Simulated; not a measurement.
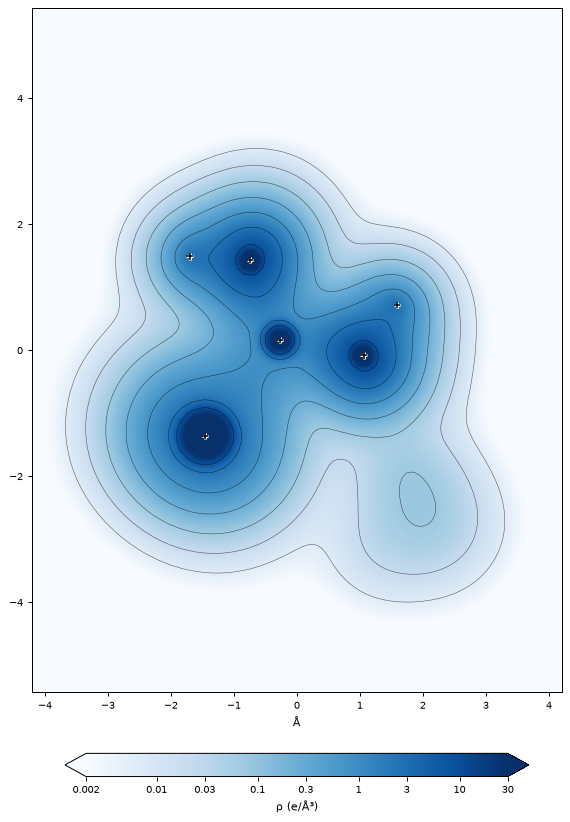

The electron density on a plane through atoms (crosses mark nuclei in the plane).

Theory: RKS PBE0-D4/def2-TZVPP.

Candidates:
A. C₃H₆···NH₃
B. H₂O···CH₂O₃
C. BBrH₂O₂···H₂O

> Which candidate gave the map?

Candidate C: BBrH₂O₂···H₂O on the plane of atoms Br2, B1 and O4, which holds B, Br, O and H. B–O (1.35 Å): ρ at the midpoint is about 2.2 e/Å³. B–Br (1.93 Å): ρ is about 1.1 e/Å³ halfway, with its minimum of 0.9 e/Å³ about 0.6 Å from B.

Timing: 3 timed runs behind this (PBE0-D4/def2-TZVPP; inputs of 9 to 13 atoms) took 1.3 to 2.9 s of wall time each, on 4 to 8 threads of various Arm Neoverse processors. The hosts were shared with other jobs. The program was a development build.
